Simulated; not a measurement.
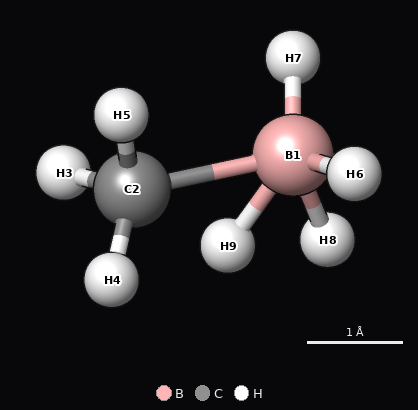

*The structure as given in the input (ball-and-stick view, seen at a tilt; atoms are numbered from 1 in the order of the input).*

Run report: CH₇B, molecular dynamics (part 1 of 5)

CH₇B, computed with RKS r2SCAN-D4/def2-TZVP.

It belongs to a series of runs on one base structure; here: dynamics from the highest image of the converged band. Figures and captions count atoms from 1; the log counts them from 0 in places.

## Input
```yaml
crystal:
  periodic: [false, false, false]
  atoms:
    - { symbol: B, position_ang: [-0.04875, -0.324676, 0.176254] }
    - { symbol: C, position_ang: [-0.007182, -0.01358, 1.924206] }
    - { symbol: H, position_ang: [-0.950043, -0.155241, 2.453272] }
    - { symbol: H, position_ang: [0.808172, -0.45324, 2.502277] }
    - { symbol: H, position_ang: [0.184784, 1.05425, 1.849876] }
    - { symbol: H, position_ang: [1.035247, -0.078263, -0.253455] }
    - { symbol: H, position_ang: [-1.058492, 0.155055, -0.235667] }
    - { symbol: H, position_ang: [-0.188304, -1.579438, 0.045935] }
    - { symbol: H, position_ang: [-0.125731, -1.176865, 1.090205] }
basis:
  gaussian: { orbitals: def2-TZVP }
hamiltonian:
  xc: r2scan
  dispersion: d4
md:
  timestep: 0.5
  n_steps: 200
  ensemble: nve
  temperature: 100.0
  initial_velocities: maxwell_boltzmann
  seed: 4278
```

Machine: 4 threads of AMD EPYC (Zen 3), 32 GiB of memory available, shared host.

Launched with:
```bash
dft run input.yaml --threads 4 --pin off --max-ram 5120MiB --backend cpu --events-out ev --progress --plain --runs-dir out
```

## The program's output
```
Engine: dft, x86_64-unknown-linux-gnu
Functional definition: r2SCAN
  parameter k0 = 0.174
  parameter k1 = 0.065
  parameter a1 = 4.9479
  exchange = r2scan_x(k0 = k0, k1 = k1, a1 = a1)
  correlation = r2scan_c
657 factors; their error is unknown
mean field evaluation 1: about -1817.9247 eV, gradient 5.3e1 eV
mean field evaluation 2: about -1813.1302 eV, gradient 6.5e1 eV
mean field evaluation 4: about -1824.9340 eV, gradient 2.8e0 eV
mean field evaluation 8: about -1824.9459 eV, gradient 4.0e-2 eV
mean field evaluation 16: about -1824.9459 eV, gradient 8.1e-6 eV
mean field -1824.94591585 eV, -67.0655254148 hartree, gradient 8.1e-6 eV, S^2 0.000000; 0 other end points of the search recorded, 0 dependent functions left out
the calculation of the forces begins
reference -1824.94592762 eV, -67.0655258472 hartree; 9, 9 occupied and 95, 95 virtual orbitals, 657 factors
md step     0: t =     0.00 fs  T =   100.0 K  F+E_penalty+E_count = -1824.96775558 eV  E_kin = 0.090482 eV  conserved = -1824.87727358 eV  (27 SCF iters)
these checks for a lower state are left out or cut short: starts, cluster_reference, orbital_swaps, neighbouring_geometries, increment
657 factors; their error is unknown
mean field -1824.94293714 eV, -67.0654159490 hartree, gradient 2.4e-5 eV, S^2 0.000000; 0 other end points of the search recorded, 0 dependent functions left out
the calculation of the forces begins
reference -1824.94294890 eV, -67.0654163814 hartree; 9, 9 occupied and 95, 95 virtual orbitals, 657 factors
md step     1: t =     0.50 fs  T =    96.7 K  F+E_penalty+E_count = -1824.96477172 eV  E_kin = 0.087526 eV  conserved = -1824.87724529 eV  (30 SCF iters)
[... from here on the SCF iterations and repeated set-up lines of each step are left out, up to the last step ...]
md step     2: t =     1.00 fs  T =    87.5 K  F+E_penalty+E_count = -1824.95633493 eV  E_kin = 0.079196 eV  conserved = -1824.87713865 eV  (30 SCF iters)
md step     3: t =     1.50 fs  T =    74.3 K  F+E_penalty+E_count = -1824.94416871 eV  E_kin = 0.067190 eV  conserved = -1824.87697840 eV  (30 SCF iters)
md step     4: t =     2.00 fs  T =    59.7 K  F+E_penalty+E_count = -1824.93082042 eV  E_kin = 0.054013 eV  conserved = -1824.87680731 eV  (31 SCF iters)
md step     5: t =     2.50 fs  T =    46.8 K  F+E_penalty+E_count = -1824.91899120 eV  E_kin = 0.042318 eV  conserved = -1824.87667278 eV  (30 SCF iters)
md step     6: t =     3.00 fs  T =    37.8 K  F+E_penalty+E_count = -1824.91080034 eV  E_kin = 0.034190 eV  conserved = -1824.87661011 eV  (31 SCF iters)
md step     7: t =     3.50 fs  T =    33.8 K  F+E_penalty+E_count = -1824.90723952 eV  E_kin = 0.030609 eV  conserved = -1824.87663005 eV  (30 SCF iters)
md step     8: t =     4.00 fs  T =    34.6 K  F+E_penalty+E_count = -1824.90800541 eV  E_kin = 0.031289 eV  conserved = -1824.87671661 eV  (30 SCF iters)
md step     9: t =     4.50 fs  T =    38.6 K  F+E_penalty+E_count = -1824.91174431 eV  E_kin = 0.034909 eV  conserved = -1824.87683539 eV  (30 SCF iters)
md step    10: t =     5.00 fs  T =    43.8 K  F+E_penalty+E_count = -1824.91658363 eV  E_kin = 0.039636 eV  conserved = -1824.87694730 eV  (30 SCF iters)
md step    11: t =     5.50 fs  T =    48.3 K  F+E_penalty+E_count = -1824.92074089 eV  E_kin = 0.043720 eV  conserved = -1824.87702131 eV  (30 SCF iters)
md step    12: t =     6.00 fs  T =    50.8 K  F+E_penalty+E_count = -1824.92301311 eV  E_kin = 0.045971 eV  conserved = -1824.87704185 eV  (30 SCF iters)
md step    13: t =     6.50 fs  T =    50.9 K  F+E_penalty+E_count = -1824.92302780 eV  E_kin = 0.046018 eV  conserved = -1824.87701020 eV  (30 SCF iters)
md step    14: t =     7.00 fs  T =    48.9 K  F+E_penalty+E_count = -1824.92123071 eV  E_kin = 0.044290 eV  conserved = -1824.87694108 eV  (30 SCF iters)
md step    15: t =     7.50 fs  T =    46.2 K  F+E_penalty+E_count = -1824.91866042 eV  E_kin = 0.041804 eV  conserved = -1824.87685686 eV  (30 SCF iters)
md step    16: t =     8.00 fs  T =    44.0 K  F+E_penalty+E_count = -1824.91660065 eV  E_kin = 0.039820 eV  conserved = -1824.87678085 eV  (30 SCF iters)
md step    17: t =     8.50 fs  T =    43.6 K  F+E_penalty+E_count = -1824.91621540 eV  E_kin = 0.039484 eV  conserved = -1824.87673142 eV  (30 SCF iters)
md step    18: t =     9.00 fs  T =    45.9 K  F+E_penalty+E_count = -1824.91826132 eV  E_kin = 0.041544 eV  conserved = -1824.87671777 eV  (46 SCF iters)
md step    19: t =     9.50 fs  T =    51.1 K  F+E_penalty+E_count = -1824.92294283 eV  E_kin = 0.046204 eV  conserved = -1824.87673843 eV  (29 SCF iters)
md step    20: t =    10.00 fs  T =    58.7 K  F+E_penalty+E_count = -1824.92993553 eV  E_kin = 0.053153 eV  conserved = -1824.87678237 eV  (29 SCF iters)
md step    21: t =    10.50 fs  T =    68.2 K  F+E_penalty+E_count = -1824.93855883 eV  E_kin = 0.061726 eV  conserved = -1824.87683294 eV  (29 SCF iters)
md step    22: t =    11.00 fs  T =    78.6 K  F+E_penalty+E_count = -1824.94803540 eV  E_kin = 0.071162 eV  conserved = -1824.87687382 eV  (30 SCF iters)
md step    23: t =    11.50 fs  T =    89.4 K  F+E_penalty+E_count = -1824.95774425 eV  E_kin = 0.080849 eV  conserved = -1824.87689528 eV  (29 SCF iters)
md step    24: t =    12.00 fs  T =   100.0 K  F+E_penalty+E_count = -1824.96737092 eV  E_kin = 0.090473 eV  conserved = -1824.87689835 eV  (29 SCF iters)
md step    25: t =    12.50 fs  T =   110.5 K  F+E_penalty+E_count = -1824.97689437 eV  E_kin = 0.100000 eV  conserved = -1824.87689417 eV  (29 SCF iters)
md step    26: t =    13.00 fs  T =   121.0 K  F+E_penalty+E_count = -1824.98642209 eV  E_kin = 0.109524 eV  conserved = -1824.87689813 eV  (29 SCF iters)
md step    27: t =    13.50 fs  T =   131.6 K  F+E_penalty+E_count = -1824.99596361 eV  E_kin = 0.119042 eV  conserved = -1824.87692132 eV  (29 SCF iters)
md step    28: t =    14.00 fs  T =   141.8 K  F+E_penalty+E_count = -1825.00527064 eV  E_kin = 0.128307 eV  conserved = -1824.87696408 eV  (29 SCF iters)
md step    29: t =    14.50 fs  T =   151.2 K  F+E_penalty+E_count = -1825.01384305 eV  E_kin = 0.136829 eV  conserved = -1824.87701421 eV  (29 SCF iters)
md step    30: t =    15.00 fs  T =   159.2 K  F+E_penalty+E_count = -1825.02112464 eV  E_kin = 0.144074 eV  conserved = -1824.87705030 eV  (29 SCF iters)
md step    31: t =    15.50 fs  T =   165.5 K  F+E_penalty+E_count = -1825.02683595 eV  E_kin = 0.149788 eV  conserved = -1824.87704775 eV  (29 SCF iters)
md step    32: t =    16.00 fs  T =   170.6 K  F+E_penalty+E_count = -1825.03134205 eV  E_kin = 0.154355 eV  conserved = -1824.87698717 eV  (29 SCF iters)
md step    33: t =    16.50 fs  T =   175.8 K  F+E_penalty+E_count = -1825.03592025 eV  E_kin = 0.159055 eV  conserved = -1824.87686548 eV  (29 SCF iters)
md step    34: t =    17.00 fs  T =   183.5 K  F+E_penalty+E_count = -1825.04275487 eV  E_kin = 0.166046 eV  conserved = -1824.87670843 eV  (30 SCF iters)
md step    35: t =    17.50 fs  T =   196.6 K  F+E_penalty+E_count = -1825.05448594 eV  E_kin = 0.177912 eV  conserved = -1824.87657432 eV  (29 SCF iters)
md step    36: t =    18.00 fs  T =   217.4 K  F+E_penalty+E_count = -1825.07328653 eV  E_kin = 0.196751 eV  conserved = -1824.87653524 eV  (29 SCF iters)
md step    37: t =    18.50 fs  T =   246.6 K  F+E_penalty+E_count = -1825.09977716 eV  E_kin = 0.223142 eV  conserved = -1824.87663519 eV  (29 SCF iters)
md step    38: t =    19.00 fs  T =   282.4 K  F+E_penalty+E_count = -1825.13239322 eV  E_kin = 0.255539 eV  conserved = -1824.87685470 eV  (30 SCF iters)
md step    39: t =    19.50 fs  T =   321.2 K  F+E_penalty+E_count = -1825.16770689 eV  E_kin = 0.290591 eV  conserved = -1824.87711578 eV  (29 SCF iters)
md step    40: t =    20.00 fs  T =   358.4 K  F+E_penalty+E_count = -1825.20162072 eV  E_kin = 0.324295 eV  conserved = -1824.87732561 eV  (30 SCF iters)
md step    41: t =    20.50 fs  T =   390.5 K  F+E_penalty+E_count = -1825.23079460 eV  E_kin = 0.353372 eV  conserved = -1824.87742280 eV  (30 SCF iters)
md step    42: t =    21.00 fs  T =   415.8 K  F+E_penalty+E_count = -1825.25361790 eV  E_kin = 0.376222 eV  conserved = -1824.87739560 eV  (30 SCF iters)
md step    43: t =    21.50 fs  T =   434.5 K  F+E_penalty+E_count = -1825.27043114 eV  E_kin = 0.393159 eV  conserved = -1824.87727206 eV  (30 SCF iters)
md step    44: t =    22.00 fs  T =   448.7 K  F+E_penalty+E_count = -1825.28310960 eV  E_kin = 0.406006 eV  conserved = -1824.87710326 eV  (30 SCF iters)
md step    45: t =    22.50 fs  T =   461.2 K  F+E_penalty+E_count = -1825.29426668 eV  E_kin = 0.417318 eV  conserved = -1824.87694867 eV  (29 SCF iters)
md step    46: t =    23.00 fs  T =   474.6 K  F+E_penalty+E_count = -1825.30631105 eV  E_kin = 0.429445 eV  conserved = -1824.87686594 eV  (29 SCF iters)
md step    47: t =    23.50 fs  T =   490.3 K  F+E_penalty+E_count = -1825.32053028 eV  E_kin = 0.443627 eV  conserved = -1824.87690290 eV  (29 SCF iters)
md step    48: t =    24.00 fs  T =   507.6 K  F+E_penalty+E_count = -1825.33635742 eV  E_kin = 0.459272 eV  conserved = -1824.87708523 eV  (29 SCF iters)
md step    49: t =    24.50 fs  T =   523.5 K  F+E_penalty+E_count = -1825.35104787 eV  E_kin = 0.473660 eV  conserved = -1824.87738768 eV  (29 SCF iters)
md step    50: t =    25.00 fs  T =   533.2 K  F+E_penalty+E_count = -1825.36018990 eV  E_kin = 0.482492 eV  conserved = -1824.87769769 eV  (45 SCF iters)
md step    51: t =    25.50 fs  T =   532.2 K  F+E_penalty+E_count = -1825.35942934 eV  E_kin = 0.481586 eV  conserved = -1824.87784352 eV  (29 SCF iters)
md step    52: t =    26.00 fs  T =   518.8 K  F+E_penalty+E_count = -1825.34706851 eV  E_kin = 0.469401 eV  conserved = -1824.87766754 eV  (29 SCF iters)
md step    53: t =    26.50 fs  T =   496.3 K  F+E_penalty+E_count = -1825.32624523 eV  E_kin = 0.449055 eV  conserved = -1824.87719063 eV  (29 SCF iters)
md step    54: t =    27.00 fs  T =   472.6 K  F+E_penalty+E_count = -1825.30433528 eV  E_kin = 0.427620 eV  conserved = -1824.87671552 eV  (29 SCF iters)
md step    55: t =    27.50 fs  T =   455.1 K  F+E_penalty+E_count = -1825.28840331 eV  E_kin = 0.411781 eV  conserved = -1824.87662210 eV  (29 SCF iters)
md step    56: t =    28.00 fs  T =   445.2 K  F+E_penalty+E_count = -1825.27981230 eV  E_kin = 0.402839 eV  conserved = -1824.87697303 eV  (29 SCF iters)
md step    57: t =    28.50 fs  T =   437.6 K  F+E_penalty+E_count = -1825.27341725 eV  E_kin = 0.395979 eV  conserved = -1824.87743832 eV  (29 SCF iters)
md step    58: t =    29.00 fs  T =   425.1 K  F+E_penalty+E_count = -1825.26231458 eV  E_kin = 0.384663 eV  conserved = -1824.87765152 eV  (29 SCF iters)
md step    59: t =    29.50 fs  T =   404.2 K  F+E_penalty+E_count = -1825.24325481 eV  E_kin = 0.365745 eV  conserved = -1824.87751003 eV  (29 SCF iters)
md step    60: t =    30.00 fs  T =   377.1 K  F+E_penalty+E_count = -1825.21835575 eV  E_kin = 0.341208 eV  conserved = -1824.87714744 eV  (29 SCF iters)
md step    61: t =    30.50 fs  T =   349.8 K  F+E_penalty+E_count = -1825.19323368 eV  E_kin = 0.316471 eV  conserved = -1824.87676236 eV  (29 SCF iters)
md step    62: t =    31.00 fs  T =   328.8 K  F+E_penalty+E_count = -1825.17397238 eV  E_kin = 0.297472 eV  conserved = -1824.87650055 eV  (29 SCF iters)
md step    63: t =    31.50 fs  T =   318.7 K  F+E_penalty+E_count = -1825.16477922 eV  E_kin = 0.288352 eV  conserved = -1824.87642726 eV  (29 SCF iters)
md step    64: t =    32.00 fs  T =   320.8 K  F+E_penalty+E_count = -1825.16683729 eV  E_kin = 0.290279 eV  conserved = -1824.87655797 eV  (29 SCF iters)
md step    65: t =    32.50 fs  T =   332.8 K  F+E_penalty+E_count = -1825.17802133 eV  E_kin = 0.301151 eV  conserved = -1824.87687079 eV  (29 SCF iters)
md step    66: t =    33.00 fs  T =   349.3 K  F+E_penalty+E_count = -1825.19333747 eV  E_kin = 0.316067 eV  conserved = -1824.87727079 eV  (29 SCF iters)
md step    67: t =    33.50 fs  T =   363.6 K  F+E_penalty+E_count = -1825.20653566 eV  E_kin = 0.328972 eV  conserved = -1824.87756380 eV  (29 SCF iters)
md step    68: t =    34.00 fs  T =   370.9 K  F+E_penalty+E_count = -1825.21316026 eV  E_kin = 0.335642 eV  conserved = -1824.87751790 eV  (29 SCF iters)
md step    69: t =    34.50 fs  T =   372.3 K  F+E_penalty+E_count = -1825.21396435 eV  E_kin = 0.336906 eV  conserved = -1824.87705797 eV  (29 SCF iters)
md step    70: t =    35.00 fs  T =   374.9 K  F+E_penalty+E_count = -1825.21574187 eV  E_kin = 0.339260 eV  conserved = -1824.87648226 eV  (29 SCF iters)
md step    71: t =    35.50 fs  T =   387.3 K  F+E_penalty+E_count = -1825.22675404 eV  E_kin = 0.350425 eV  conserved = -1824.87632947 eV  (29 SCF iters)
md step    72: t =    36.00 fs  T =   411.4 K  F+E_penalty+E_count = -1825.24904990 eV  E_kin = 0.372234 eV  conserved = -1824.87681589 eV  (29 SCF iters)
md step    73: t =    36.50 fs  T =   439.8 K  F+E_penalty+E_count = -1825.27548289 eV  E_kin = 0.397930 eV  conserved = -1824.87755334 eV  (29 SCF iters)
md step    74: t =    37.00 fs  T =   461.1 K  F+E_penalty+E_count = -1825.29517948 eV  E_kin = 0.417189 eV  conserved = -1824.87799031 eV  (29 SCF iters)
md step    75: t =    37.50 fs  T =   468.2 K  F+E_penalty+E_count = -1825.30153417 eV  E_kin = 0.423612 eV  conserved = -1824.87792173 eV  (29 SCF iters)
md step    76: t =    38.00 fs  T =   462.0 K  F+E_penalty+E_count = -1825.29550250 eV  E_kin = 0.417998 eV  conserved = -1824.87750414 eV  (29 SCF iters)
md step    77: t =    38.50 fs  T =   449.3 K  F+E_penalty+E_count = -1825.28350553 eV  E_kin = 0.406498 eV  conserved = -1824.87700759 eV  (29 SCF iters)
md step    78: t =    39.00 fs  T =   438.4 K  F+E_penalty+E_count = -1825.27334450 eV  E_kin = 0.396703 eV  conserved = -1824.87664184 eV  (29 SCF iters)
md step    79: t =    39.50 fs  T =   435.8 K  F+E_penalty+E_count = -1825.27083207 eV  E_kin = 0.394314 eV  conserved = -1824.87651838 eV  (29 SCF iters)
md step    80: t =    40.00 fs  T =   443.4 K  F+E_penalty+E_count = -1825.27790445 eV  E_kin = 0.401228 eV  conserved = -1824.87667615 eV  (29 SCF iters)
md step    81: t =    40.50 fs  T =   458.6 K  F+E_penalty+E_count = -1825.29199182 eV  E_kin = 0.414909 eV  conserved = -1824.87708309 eV  (45 SCF iters)
md step    82: t =    41.00 fs  T =   474.2 K  F+E_penalty+E_count = -1825.30666715 eV  E_kin = 0.429074 eV  conserved = -1824.87759268 eV  (28 SCF iters)
md step    83: t =    41.50 fs  T =   482.1 K  F+E_penalty+E_count = -1825.31411864 eV  E_kin = 0.436192 eV  conserved = -1824.87792648 eV  (29 SCF iters)
md step    84: t =    42.00 fs  T =   477.1 K  F+E_penalty+E_count = -1825.30951329 eV  E_kin = 0.431728 eV  conserved = -1824.87778572 eV  (29 SCF iters)
md step    85: t =    42.50 fs  T =   462.2 K  F+E_penalty+E_count = -1825.29531893 eV  E_kin = 0.418173 eV  conserved = -1824.87714554 eV  (29 SCF iters)
md step    86: t =    43.00 fs  T =   447.3 K  F+E_penalty+E_count = -1825.28123917 eV  E_kin = 0.404755 eV  conserved = -1824.87648410 eV  (29 SCF iters)
md step    87: t =    43.50 fs  T =   442.7 K  F+E_penalty+E_count = -1825.27698997 eV  E_kin = 0.400559 eV  conserved = -1824.87643075 eV  (29 SCF iters)
md step    88: t =    44.00 fs  T =   449.1 K  F+E_penalty+E_count = -1825.28335164 eV  E_kin = 0.406327 eV  conserved = -1824.87702462 eV  (29 SCF iters)
md step    89: t =    44.50 fs  T =   457.5 K  F+E_penalty+E_count = -1825.29161926 eV  E_kin = 0.413956 eV  conserved = -1824.87766350 eV  (29 SCF iters)
md step    90: t =    45.00 fs  T =   457.9 K  F+E_penalty+E_count = -1825.29213641 eV  E_kin = 0.414309 eV  conserved = -1824.87782736 eV  (29 SCF iters)
md step    91: t =    45.50 fs  T =   447.1 K  F+E_penalty+E_count = -1825.28207991 eV  E_kin = 0.404580 eV  conserved = -1824.87750011 eV  (30 SCF iters)
md step    92: t =    46.00 fs  T =   430.1 K  F+E_penalty+E_count = -1825.26613755 eV  E_kin = 0.389162 eV  conserved = -1824.87697537 eV  (30 SCF iters)
md step    93: t =    46.50 fs  T =   415.3 K  F+E_penalty+E_count = -1825.25229687 eV  E_kin = 0.375749 eV  conserved = -1824.87654761 eV  (29 SCF iters)
md step    94: t =    47.00 fs  T =   409.9 K  F+E_penalty+E_count = -1825.24724666 eV  E_kin = 0.370863 eV  conserved = -1824.87638394 eV  (29 SCF iters)
md step    95: t =    47.50 fs  T =   416.7 K  F+E_penalty+E_count = -1825.25358303 eV  E_kin = 0.377049 eV  conserved = -1824.87653407 eV  (29 SCF iters)
md step    96: t =    48.00 fs  T =   433.2 K  F+E_penalty+E_count = -1825.26891490 eV  E_kin = 0.391955 eV  conserved = -1824.87696034 eV  (29 SCF iters)
md step    97: t =    48.50 fs  T =   452.0 K  F+E_penalty+E_count = -1825.28652825 eV  E_kin = 0.409006 eV  conserved = -1824.87752195 eV  (29 SCF iters)
md step    98: t =    49.00 fs  T =   464.0 K  F+E_penalty+E_count = -1825.29779200 eV  E_kin = 0.419846 eV  conserved = -1824.87794597 eV  (29 SCF iters)
md step    99: t =    49.50 fs  T =   462.7 K  F+E_penalty+E_count = -1825.29652626 eV  E_kin = 0.418627 eV  conserved = -1824.87789967 eV  (29 SCF iters)
md step   100: t =    50.00 fs  T =   449.4 K  F+E_penalty+E_count = -1825.28393068 eV  E_kin = 0.406664 eV  conserved = -1824.87726628 eV  (29 SCF iters)
md step   101: t =    50.50 fs  T =   434.8 K  F+E_penalty+E_count = -1825.26987211 eV  E_kin = 0.393418 eV  conserved = -1824.87645426 eV  (29 SCF iters)
md step   102: t =    51.00 fs  T =   431.3 K  F+E_penalty+E_count = -1825.26645799 eV  E_kin = 0.390258 eV  conserved = -1824.87620010 eV  (29 SCF iters)
md step   103: t =    51.50 fs  T =   442.8 K  F+E_penalty+E_count = -1825.27743249 eV  E_kin = 0.400684 eV  conserved = -1824.87674876 eV  (29 SCF iters)
md step   104: t =    52.00 fs  T =   461.1 K  F+E_penalty+E_count = -1825.29474220 eV  E_kin = 0.417202 eV  conserved = -1824.87754069 eV  (29 SCF iters)
md step   105: t =    52.50 fs  T =   473.6 K  F+E_penalty+E_count = -1825.30643691 eV  E_kin = 0.428521 eV  conserved = -1824.87791545 eV  (29 SCF iters)
md step   106: t =    53.00 fs  T =   473.8 K  F+E_penalty+E_count = -1825.30641992 eV  E_kin = 0.428691 eV  conserved = -1824.87772876 eV  (29 SCF iters)
md step   107: t =    53.50 fs  T =   464.0 K  F+E_penalty+E_count = -1825.29709141 eV  E_kin = 0.419848 eV  conserved = -1824.87724319 eV  (29 SCF iters)
md step   108: t =    54.00 fs  T =   452.0 K  F+E_penalty+E_count = -1825.28573234 eV  E_kin = 0.408954 eV  conserved = -1824.87677852 eV  (28 SCF iters)
md step   109: t =    54.50 fs  T =   445.4 K  F+E_penalty+E_count = -1825.27957712 eV  E_kin = 0.403040 eV  conserved = -1824.87653672 eV  (29 SCF iters)
md step   110: t =    55.00 fs  T =   448.6 K  F+E_penalty+E_count = -1825.28247309 eV  E_kin = 0.405879 eV  conserved = -1824.87659380 eV  (29 SCF iters)
md step   111: t =    55.50 fs  T =   460.4 K  F+E_penalty+E_count = -1825.29352303 eV  E_kin = 0.416586 eV  conserved = -1824.87693675 eV  (29 SCF iters)
md step   112: t =    56.00 fs  T =   475.1 K  F+E_penalty+E_count = -1825.30733135 eV  E_kin = 0.429880 eV  conserved = -1824.87745171 eV  (29 SCF iters)
md step   113: t =    56.50 fs  T =   484.2 K  F+E_penalty+E_count = -1825.31597544 eV  E_kin = 0.438086 eV  conserved = -1824.87788945 eV  (44 SCF iters)
```

The r2SCAN-D4/def2-TZVP dynamics run behind this (9 atoms in its input) needed 4.1 min (wall time) on 4 threads of AMD EPYC 7R43 (Zen 3). The machine was shared with other jobs. The program was a development build.
